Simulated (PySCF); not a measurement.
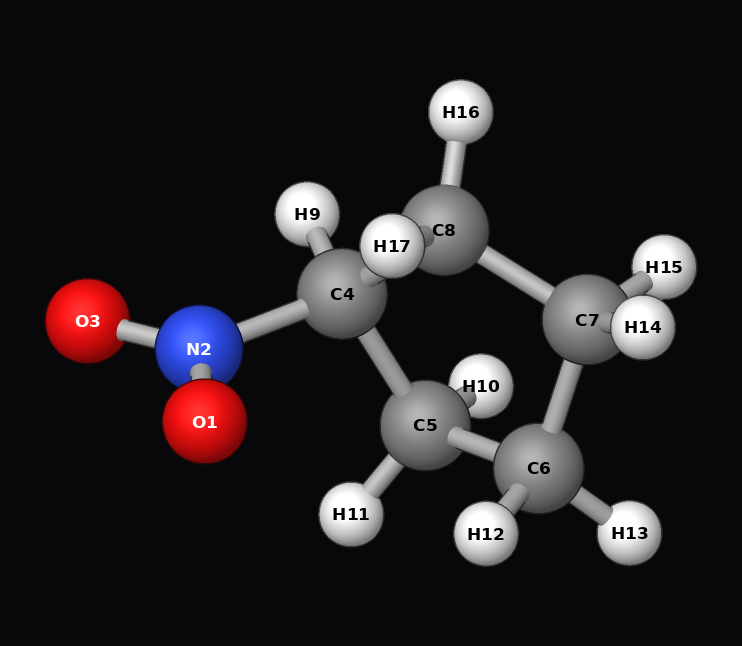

The geometry was computed by an optimisation with PBE0-D3(BJ)/def2-TZVP. No frequency run is at hand to confirm it as a minimum. Level of theory: GIAO WP04/pcSseg-2 NMR shielding, non-relativistic, IEF-PCM chloroform (PySCF 2.14.0). Principal shieldings σ11 ≤ σ22 ≤ σ33, span Ω = σ33 − σ11, skew κ = 3(σiso − σ22)/Ω.

Give the shielding tensors of the N atoms.

```json
{"atom": "N2", "σ11": "−344.4", "σ22": "−300.4", "σ33": "31.1", "σiso": "−204.6", "Ω": "375.5", "κ": "0.77"}
```

Shieldings and span in ppm.

Timing: the WP04/pcSseg-2 NMR shielding run behind this (17 atoms in its input) took 3.4 min of wall time on 2 threads of Intel Xeon at 2.5 GHz, with a peak memory of 2.9 GiB. The host was shared with other jobs, which can slow a run.
